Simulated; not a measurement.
# Band-structure calculation of Eu

The run: band-structure calculation of Eu (slab, 5 atoms in the cell). Method and program: DFT PBE+U, scalar-relativistic, plane waves, PAW, Ueff = 6 eV on Eu f, spin-polarised.

It belongs to a series of runs on one base structure; here: bands of the relaxed slab. Figures and captions count atoms from 1; the log counts them from 0 in places.

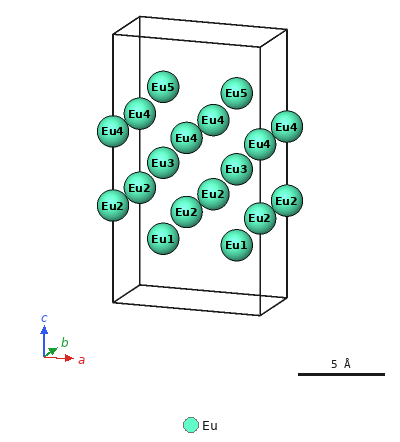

Figure 1. The input geometry (spheres-only view of the 2 × 1 repeat of the cell, with the vacuum cut short, seen slightly off an axis; atoms are numbered from 1 in the order of the input).

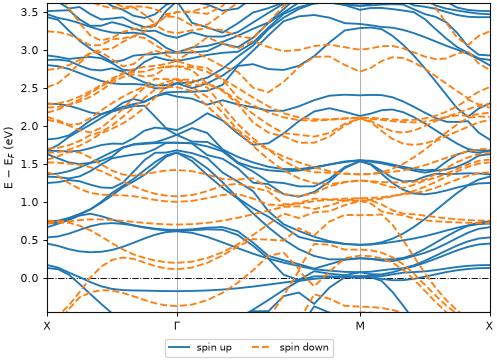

Figure 2. Band structure along X–Γ–M–X, with energies from the Fermi level. Bands cross the Fermi level: a metal at this level of theory.

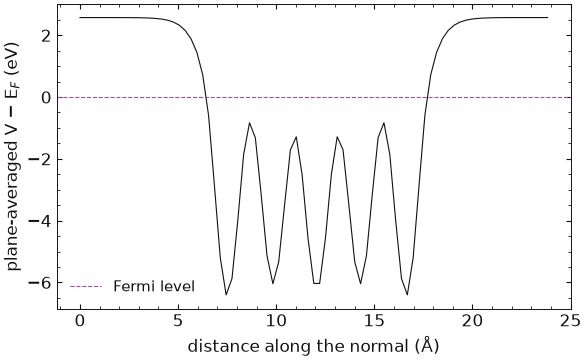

Figure 3. Plane average of the electrostatic potential energy of an electron across the cell, from the Fermi level. The vacuum level lies 2.57 eV above the Fermi level.

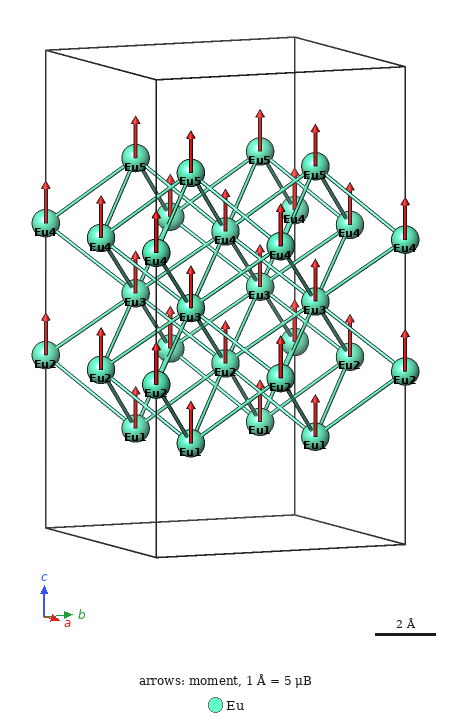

Figure 4. Magnetic moments of the sites as red arrows (ball-and-stick view of the 2 × 2 repeat of the cell, with the vacuum cut short, seen slightly off an axis; atoms are numbered from 1 in the order of the input); small moments hardly show. The run is collinear, so the axis drawn is arbitrary. Site moments: Eu2, Eu4 (7.26 μB); Eu3 (7.25 μB); Eu1, Eu5 (7.21 μB). They are counted near the atoms and needn't add up to the moment of the cell.

The input that produced these results follows, with the program's output.

The input
```yaml
crystal:
  lattice:
    - [4.564929192, 0.0, 0.0]
    - [0.0, 4.564929192, 0.0]
    - [0.0, 0.0, 24.1298583839]
  atoms:
    - { symbol: Eu, position: [0.5, 0.5, 0.3108240079], spin: 7.93 }
    - { symbol: Eu, position: [0.0, 0.0, 0.4077358433], spin: 7.99 }
    - { symbol: Eu, position: [0.5, 0.5, 0.4999996839], spin: 7.97 }
    - { symbol: Eu, position: [0.0, 0.0, 0.5922639261], spin: 7.99 }
    - { symbol: Eu, position: [0.5, 0.5, 0.6891765388], spin: 7.93 }
basis:
  ecutwfc: 420
kpoints:
  mp_grid: { grid: [6, 6, 1] }
  band_path:
    path: [[0.5, 0, 0], [0, 0, 0], [0.5, 0.5, 0], [0.5, 0, 0]]
    npoints: 12
hamiltonian:
  xc: pbe
  hubbard: { sites: [{ species: Eu, l: f, u_eff: 6.0 }] }
scf:
  occupations: { method: gaussian, width: 0.1 }
  lower_state_search: "off"
  n_extra_bands: 41
output:
  forces: true
  eigenvalues: true
  hubbard: { sites: [{ species: Eu, l: f }] }
  populations: true
  fatbands: true
magnetization:
  spin_polarized: true
efield:
  axis: 3
  dipole_correction: true
  ramp_width: 0.04
checkpoint:
  read: start.run
  write: ck
  compress: false
  write_wavefunctions: false
  write_every: 100000
```

Launch command:
```bash
dft run input.yaml --threads 4 --pin off --max-ram 10240MiB --backend cpu --events-out ev --progress --plain --runs-dir out
```

What the program printed
```
Warning: checkpoint.read: spin seed differs: saved 9de3930c4d03…, current 0720a41992f7…; the loaded state replaces the seed-built initial guess (but the starting_ns of a DFT+U solve that opens without the state's occupation matrices), so the run may converge into the producing seed's basin, or, where the symmetry group that follows from this deck's starting moments and starting_ns does not hold the saved magnetisation, lose that magnetisation at its first build. Where atoms have moved since the state was saved, this difference can also decide whether moments are moved with them. A self-consistent run of this deck without the state starts from its starting moments and, under a DFT+U term, its starting_ns
Eu: projections on atomic orbitals take those of the free atom [Kr 4d10] 4f7 5s2 5p6 5d0 6s2, of charge +0.00 (hamiltonian.pseudopotentials.projection_atoms); the dataset's partial waves leave at most 1.0e-3 of an orbital's norm unspanned inside its sphere
scf.n_extra_bands = 41 over 43 filled bands (N_el = 85.0): the run solves 84 bands
Engine: dft, aarch64-unknown-linux-gnu
Pseudopotentials: kind: paw
Pseudopotential: Eu, paw, valence charge 17, recommended cutoff 420 eV (normal), Eu.paw
Functional definition: PBE
  parameter kappa = 0.804
  parameter beta = 0.06672455060314922
  exchange = pbe_x(kappa = kappa, mu = beta*pi^2/3)
  correlation = pbe_c(beta = beta)
Crystal: 5 atoms, lattice volume = 502.832 Å³
Basis set: ecut = 420 eV, 9841 PW (Γ), exchange–correlation on 64×64×324 points (8 copies of the dense FFT grid, shifted against one another)
Bands: 84, of which v1, the nominal top of the filled ones, is band 43 counted from 1 (42 counted from 0)
Symmetry: 8 space group operations
k-points: 10 of 36
Non-local potential: Eu, projectors of the file, l = 0: 3, l = 1: 2, l = 2: 2, l = 3: 3
PAW form: soft (Blöchl's): semilocal exchange-correlation on the pseudo side does not see the compensation charge
PAW one-centre angular grid: Eu, 590 points (default); XC on 64 Gauss nodes
Initial density: read from a saved state, or passed on in memory by an earlier SCF of this step, an earlier step, the calling program or the single point that the run made first
Stability of the state it starts from, as read at its close in the collinear treatment: not read, because the mixer in use, unlike msr1, does not test its closes by its own steps (another_mixer); its run was given moments
Starting moments: Σ|m| = 39.81 μB on 5 of 5 sites; this step starts from the density that it was given
Initial wavefunctions: pseudopotential atomic-orbital guess
Functional: x = pbe(κ = 0.804, μ = 0.2195149727645171), c = pbe(β = 0.06672455060314922)
iter 1 solved again at ethr=2.25e-7 eV; its pass at ethr=3.10e-3 eV (dr2=1.91e-4 eV) is discarded
SCF iter   1: F=—  HF=-43830.476457 eV  |F-HF|=—  |Δ(HF+E_count)|=         —  Δρ=1.01e-6 (↑1.01e-6 ↓9.17e-7)  dr2=1.13e-8  dr2_m=5.16e-10  M=37.941 μB ∫|m|=37.949 μB  β_m=1.20  ethr=2.25e-7  p=-0.000 e·Å  D=-4.80e-8 V/Å  ΔV_dip=0.00 eV  dr2_dipole=1.11e-10  V_vac-E_F(+/−)=2.57/2.57 eV  ⟨swp⟩=7.7  Hψ=15266  notcnv=0
efield: sawtooth ramp at fractional position 0.9800 (handed on by an earlier solve), width 0.0400; the density the first Hamiltonian is built on has a dipole p = -0.000 e·Å; the dipole correction subtracts the counter field D = -4.80e-8 V/Å, which shifts the + side's vacuum level by +0.00 eV against the − side's; the planar-averaged density in the ramp window peaks in size at 4.8e-6 e/Å³
eigensolver tolerance schedule: the retry pair's looser diagonalisation over-reported the residual by 16922.44 of it (diagonalisation noise at an unbounded share of the residual, at the tolerance the schedule requests for it); recorded, not acted on — ethr = c·dr2/N_el stays at c = 1.0e-1
preconditioner: auto → none  [metal: Δε(μ)=0.003 eV  Ē_g=6.903 eV  σ=0.100 eV  W_gap=0.02  n_scr=78 (ndim 8)  ℏωp=11.1 eV  f_vac=0.462  D(μ)=8.20/eV (n_scr^D=40)]
SCF iter   2: F=—  HF=-43830.476757 eV  |F-HF|=—  |Δ(HF+E_count)|=   3.00e-4  Δρ=7.66e-7 (↑7.66e-7 ↓6.54e-7)  dr2=7.78e-8  dr2_m=3.31e-10  M=37.941 μB ∫|m|=37.949 μB  β_m=1.20  ethr=1.33e-11  p=0.000 e·Å  D=2.64e-6 V/Å  ΔV_dip=-0.00 eV  dr2_dipole=5.45e-8  V_vac-E_F(+/−)=2.57/2.57 eV  ⟨swp⟩=12.3  Hψ=9060  notcnv=0  κ⁻¹=1.0e0(r=1)
SCF iter   3: F=—  HF=-43830.476757 eV  |F-HF|=—  |Δ(HF+E_count)|=   2.06e-9  Δρ=8.14e-7 (↑8.14e-7 ↓6.43e-7)  dr2=1.52e-7  dr2_m=3.55e-10  M=37.941 μB ∫|m|=37.949 μB  β_m=1.20  ethr=1.33e-11  p=-0.000 e·Å  D=-2.54e-6 V/Å  ΔV_dip=0.00 eV  dr2_dipole=1.02e-7  V_vac-E_F(+/−)=2.57/2.57 eV  ⟨swp⟩=1.8  Hψ=1710  notcnv=0  κ⁻¹=1.1e-2(r=2)
SCF iter   4: F=-43830.476757 eV  HF=-43830.476757 eV  |F-HF|=8.96e-9  |Δ(HF+E_count)|=   2.18e-9  Δρ=5.04e-7 (↑5.04e-7 ↓5.00e-7)  dr2=2.85e-9  dr2_m=2.01e-11  M=37.941 μB ∫|m|=37.949 μB  ethr=1.33e-11  p=-0.000 e·Å  D=-1.06e-7 V/Å  ΔV_dip=0.00 eV  dr2_dipole=4.79e-11  V_vac-E_F(+/−)=2.57/2.57 eV  ⟨swp⟩=2.3  Hψ=4270  notcnv=0
SCF 1 converged in 4 iterations: F = -43830.476757 eV  dr2 = 2.85e-9
  greatest PAW one-centre occupation: 1.001 electrons in one spin orbital (limit 2), on the Eu atom at site 0 (counted from 0), in its partial waves of l = 0
NSCF: frozen V_eff on 37 k-points
efield: sawtooth ramp at fractional position 0.9800 (kept from the solve that this one continues, or follows in the run), width 0.0400; the density the first Hamiltonian is built on has a dipole p = -0.000 e·Å; the dipole correction subtracts the counter field D = -1.06e-7 V/Å, which shifts the + side's vacuum level by +0.00 eV against the − side's; the planar-averaged density in the ramp window peaks in size at 4.8e-6 e/Å³
this state was not tested for a lower state beside it, because the mixer in use, unlike msr1, does not test its closes by its own steps (another_mixer; see scf.mixing.algorithm and scf.lower_state_search)
SCF converged after 4 iterations
Magnetization: 37.9408 μB (61.4704 up, 23.5296 down)
Absolute magnetization: 37.9488 μB (∫|ρ↑−ρ↓|)
Spin contamination: 0.0391 ħ² per cell (⟨S²⟩ above its minimum at these occupations)
Per-site moments (μB) at R_I (Å): [(7.2112555720902, 1.6442006747145916), (7.261609853150269, 1.6174924338650516), (7.2472832520467, 1.6174924338650516), (7.261608775477336, 1.6174947034219105), (7.211255239977632, 1.644205213809446)]
Free energy (F): -43830.476757 eV
Harris-Foulkes:  -43830.476757 eV  (|F-HF|=8.96e-9)
Internal energy: -43830.435739 eV  (E = F + TS)
E sigma→0 (E₀):  -43830.456248 eV
Entropy (-TS):   -0.041019 eV (-8.204 meV/atom)
Fermi energy:    2.471930 eV
Dipole field:    D = -0.000006 V/Å  (p = -0.000017 e·Å, saw-weighted, corrected)
Work function:   Φ+ = 2.5734 eV   Φ− = 2.5733 eV
Levels:          The Fermi level and band energies are counted from a zero that moves with the ramp; work functions are not
--- Per-component energies (eV) ---
  E_band       = -878.320877
  E_kinetic    = 1730.157956
  E_local      = -47745.706290  (includes V_loc(G=0)·N_el)
  E_nonlocal   = 2418.070397
  E_hartree    = 22483.133551
  E_xc         = -869.474824
  E_vxc        = -992.508824  (∫ρ·V_xc dr)
  E_hubbard    = 0.212219  (on-site DFT+U / exact-exchange correction)
  E_vhub       = -104.384363  (the Hubbard potential's part of the band-sum identity)
  E_paw        = -31967.139106  (= ΣΔE_a)
  E_vpaw       = -1150.215185  (= ΣTr[D̂ρ^β])
  E_aug_tail   = -0.000000  (compensation charges beyond the density's cutoff)
  E_efield     = 0.000000  (sawtooth field / dipole correction)
  E_vefield    = 0.000000  (∫n·V_field dr)
  E_ewald      = 10120.310359
  E_smearing   = -0.041019  (= −TS)
  E_closure    = 0.000000  (closes the sum)
  Σ components = -43830.476757   (vs F -43830.476757, Δ=0.00e0)
--- Forces (eV/Å), atoms counted from 1 ---
  atom   1  Eu     0.00000000     0.00000000    -0.00075850
  atom   2  Eu     0.00000000     0.00000000     0.00496942
  atom   3  Eu    -0.00000000     0.00000000     0.00000427
  atom   4  Eu    -0.00000000     0.00000000    -0.00496240
  atom   5  Eu    -0.00000000     0.00000000     0.00074069
  max |Σ_I F_I| component: 6.52e-6 eV/Å
--- Band table (eV; the first three rows and the last of 20) ---
  k-point 0 ↑: bands = ["-39.3642", "-39.3641", "-38.8039", "-38.7633", "-38.7587", "-18.2494", "-18.2494", "-18.1627", "-18.1627", "-18.1625", "-18.1625", "-17.7180", "-17.7007", "-17.7007", "-17.6570", "-17.5798", "-17.5798", "-17.5532", "-17.5198", "-17.5198", "-1.5154", "-0.8696", "-0.8590", "-0.8589", "-0.8570", "-0.8335", "-0.8335", "-0.8331", "-0.8331", "-0.8248", "-0.8247", "-0.8131", "-0.8131", "-0.8125", "-0.8125", "-0.7358", "-0.4070", "-0.3862", "-0.3862", "-0.3797", "-0.3780", "-0.3436", "-0.3431", "-0.3431", "-0.3409", "-0.2971", "-0.2957", "-0.2957", "-0.2744", "-0.2719", "-0.2719", "-0.2685", "-0.2637", "-0.2637", "-0.2367", "-0.2367", "-0.2298", "0.3092", "1.2846", "1.6090", "1.7165", "2.2953", "3.0831", "3.0909", "3.1006", "4.1196", "4.1196", "4.1484", "4.2491", "4.2491", "4.3520", "4.3520", "4.4146", "4.8557", "4.9184", "5.0306", "5.0306", "5.3226", "5.4339", "5.4373", "5.6295", "6.1106", "6.1193", "6.2085"]
  k-point 1 ↑: bands = ["-39.3639", "-39.3638", "-38.8024", "-38.7630", "-38.7598", "-18.2493", "-18.2492", "-18.1753", "-18.1753", "-18.1607", "-18.1606", "-17.7337", "-17.7211", "-17.6893", "-17.6330", "-17.6048", "-17.5799", "-17.5327", "-17.5325", "-17.5304", "-1.2432", "-0.8589", "-0.8569", "-0.8496", "-0.8490", "-0.8394", "-0.8392", "-0.8302", "-0.8299", "-0.8259", "-0.8257", "-0.8240", "-0.8237", "-0.8073", "-0.8070", "-0.5107", "-0.3970", "-0.3953", "-0.3757", "-0.3720", "-0.3698", "-0.3604", "-0.3384", "-0.3324", "-0.3223", "-0.3024", "-0.2979", "-0.2895", "-0.2856", "-0.2764", "-0.2735", "-0.2665", "-0.2629", "-0.2615", "-0.2591", "-0.2393", "-0.2387", "0.4999", "1.4420", "1.7841", "1.8003", "2.3041", "2.9319", "3.1596", "3.1614", "3.7390", "3.7732", "3.8673", "4.0922", "4.2232", "4.2302", "4.3065", "4.7295", "4.7572", "4.8240", "5.0222", "5.1069", "5.1939", "5.3949", "5.6965", "5.7495", "5.8205", "5.9199", "6.0894"]
  k-point 2 ↑: bands = ["-39.3633", "-39.3633", "-38.7992", "-38.7623", "-38.7619", "-18.2495", "-18.2487", "-18.2006", "-18.2002", "-18.1568", "-18.1567", "-17.7715", "-17.7369", "-17.6598", "-17.6237", "-17.6165", "-17.5802", "-17.5586", "-17.5478", "-17.5201", "-0.8560", "-0.8556", "-0.8522", "-0.8512", "-0.8432", "-0.8422", "-0.8300", "-0.8298", "-0.8298", "-0.8294", "-0.8254", "-0.8251", "-0.7922", "-0.7922", "-0.4935", "-0.4047", "-0.3885", "-0.3699", "-0.3624", "-0.3583", "-0.3431", "-0.3329", "-0.3325", "-0.3174", "-0.3108", "-0.2978", "-0.2912", "-0.2906", "-0.2867", "-0.2777", "-0.2734", "-0.2722", "-0.2630", "-0.2628", "-0.2447", "-0.2434", "0.1255", "0.8872", "1.4800", "1.5080", "2.2573", "2.4140", "2.8069", "3.1485", "3.3135", "3.3697", "3.3734", "3.6956", "3.8745", "3.9809", "3.9853", "4.1768", "4.4867", "4.5417", "4.6458", "5.1105", "5.2124", "5.3775", "5.4866", "5.7741", "5.7884", "5.9407", "6.1777", "6.2522"]
  k-point 9 ↓: bands = ["-36.1468", "-36.1468", "-35.5815", "-35.5443", "-35.5420", "-15.8132", "-15.8125", "-15.7884", "-15.7884", "-15.7874", "-15.7874", "-15.3833", "-15.3833", "-15.2321", "-15.1949", "-15.1869", "-15.1815", "-15.1815", "-15.0653", "-15.0653", "2.0156", "2.0905", "2.7624", "2.8420", "3.2947", "3.4823", "3.4823", "3.5169", "3.5169", "3.7510", "3.7510", "3.8316", "3.8316", "4.5681", "4.5681", "4.5797", "4.5797", "5.1836", "5.4732", "6.8505", "6.8753", "7.0377", "7.0444", "7.1101", "7.2764", "7.3247", "7.3280", "7.5015", "7.7214", "7.7803", "7.8535", "8.0261", "8.0461", "8.0461", "8.2070", "8.3126", "8.3126", "8.5380", "8.5974", "8.6672", "9.2186", "9.2186", "9.3851", "9.3851", "9.4653", "9.5281", "9.5281", "9.5555", "9.7736", "9.7736", "9.8325", "9.8325", "9.8345", "9.8436", "9.8818", "9.9272", "9.9278", "9.9457", "9.9457", "9.9832", "9.9832", "10.0312", "10.1309", "10.1320"]
Occupation matrices written to [file]
--- Löwdin populations: 5 sites ---
  site symbol       q [e]    m [muB]
     0     Eu     16.8154     7.4565
     1     Eu     17.0679     7.6505
     2     Eu     16.9780     7.6022
     3     Eu     17.0679     7.6505
     4     Eu     16.8154     7.4565
  spilling = 0.003006 (of n_electrons = 85.000000)
--- Occupation matrices: 5 shells (run DFT+U table (all-electron-ortho-atomic); ε = 1.28e-4) ---
  Eu0 f_4F: site group C4v (4mm)
  Eu0 f_4F up     Tr n = 6.9932  λ = 0.999 0.999 0.999 0.999 0.999 0.999 0.999  [2× x(x2-3y2) 0.41 E(1.00) | 5× z3 0.20 E(0.40)]
  Eu0 f_4F dn     Tr n = 0.0005  λ = 0.000 0.000 0.000 0.000 0.000 0.000 0.000  [7× z3 0.14 E(0.57)]
  Eu1 f_4F: site group C4v (4mm)
  Eu1 f_4F up     Tr n = 6.9818  λ = 0.996 0.997 0.997 0.998 0.998 0.998 0.998  [z(x2-y2) 1.00 B1(1.00) | 2× xz2 0.25 E(1.00) | xyz 1.00 B2(1.00) | 3× z3 0.33 E(0.67)]
  Eu1 f_4F dn     Tr n = 0.0008  λ = 0.000 0.000 0.000 0.000 0.000 0.000 0.000  [7× z3 0.14 E(0.57)]
  Eu2 f_4F: site group D4h (4/mmm)
  Eu2 f_4F up     Tr n = 6.9827  λ = 0.997 0.997 0.998 0.998 0.998 0.998 0.998  [2× xz2 0.31 (T2u 1.00) Eu(1.00) | z(x2-y2) 1.00 (T2u 1.00) B2u(1.00) | 3× xyz 0.33 (T1u 0.67) Eu(0.67) | z3 1.00 (T1u 1.00) A2u(1.00)]
  Eu2 f_4F dn     Tr n = 0.0009  λ = 0.000 0.000 0.000 0.000 0.000 0.000 0.000  [7× z3 0.14 (T1u 0.43) Eu(0.57)]
  Eu3 f_4F: site group C4v (4mm)
  Eu3 f_4F up     Tr n = 6.9818  λ = 0.996 0.997 0.997 0.998 0.998 0.998 0.998  [z(x2-y2) 1.00 B1(1.00) | 2× xz2 0.25 E(1.00) | xyz 1.00 B2(1.00) | 3× z3 0.33 E(0.67)]
  Eu3 f_4F dn     Tr n = 0.0008  λ = 0.000 0.000 0.000 0.000 0.000 0.000 0.000  [7× z3 0.14 E(0.57)]
  Eu4 f_4F: site group C4v (4mm)
  Eu4 f_4F up     Tr n = 6.9932  λ = 0.999 0.999 0.999 0.999 0.999 0.999 0.999  [2× x(x2-3y2) 0.41 E(1.00) | 5× z3 0.20 E(0.40)]
  Eu4 f_4F dn     Tr n = 0.0005  λ = 0.000 0.000 0.000 0.000 0.000 0.000 0.000  [7× z3 0.14 E(0.57)]
  Tr n, λ and their labels are of the run-group-symmetrised matrices; stabiliser: 16 of 32 elements of G0×{1,Θ} (closed), max defect 1.5e-7 at τ = 2.7e-5
```

File populations.tsv
```
# site	symbol	l	j	q_up	q_dn
# orbitals = lowdin
# n_electrons = 85.000000
# spilling = 0.003006
# projection_atom_Eu: [Kr 4d10] 4f7 5s2 5p6 5d0 6s2
0	Eu	0_5S	-	0.984778	0.985150
0	Eu	0_6S	-	0.509526	0.481615
0	Eu	1_5P	-	2.990817	2.981392
0	Eu	2_5D	-	0.656447	0.230641
0	Eu	3_4F	-	6.994362	0.000635
1	Eu	0_5S	-	0.973964	0.975090
1	Eu	0_6S	-	0.433443	0.390102
1	Eu	1_5P	-	2.987083	2.970998
1	Eu	2_5D	-	0.980191	0.371580
1	Eu	3_4F	-	6.984514	0.000923
2	Eu	0_5S	-	0.972259	0.974004
2	Eu	0_6S	-	0.421639	0.380447
2	Eu	1_5P	-	2.985689	2.969018
2	Eu	2_5D	-	0.925081	0.363341
2	Eu	3_4F	-	6.985427	0.001072
3	Eu	0_5S	-	0.973964	0.975090
3	Eu	0_6S	-	0.433443	0.390103
3	Eu	1_5P	-	2.987083	2.970998
3	Eu	2_5D	-	0.980188	0.371581
3	Eu	3_4F	-	6.984514	0.000923
4	Eu	0_5S	-	0.984778	0.985150
4	Eu	0_6S	-	0.509528	0.481617
4	Eu	1_5P	-	2.990817	2.981392
4	Eu	2_5D	-	0.656444	0.230641
4	Eu	3_4F	-	6.994362	0.000635
```

Results in brief

- outcome: converged
- electrons treated: 85
- free energy: −43830.4768 eV
- work function, top face: 2.57 eV
- work function, bottom face: 2.57 eV
- Fermi energy: 2.472 eV
- gap on the k-point mesh: none (metallic)
- net moment of the cell: 37.94 μB
- integrated absolute moment: 37.95 μB
- work function (upper face): 2.57 eV
- largest force (length of the vector): 0.005 eV/Å
- hardware: 4 threads of Arm Neoverse V1, 24 GiB of memory available, shared host
- wall time: 3.2 min (CPU time 12 min)
- peak memory: 3.1 GiB

The electronic state found may not be the lowest one. The program warns: the state was not tested for a lower one. DFT+U on an f shell has many self-consistent states, and spin–orbit coupling is left out here.
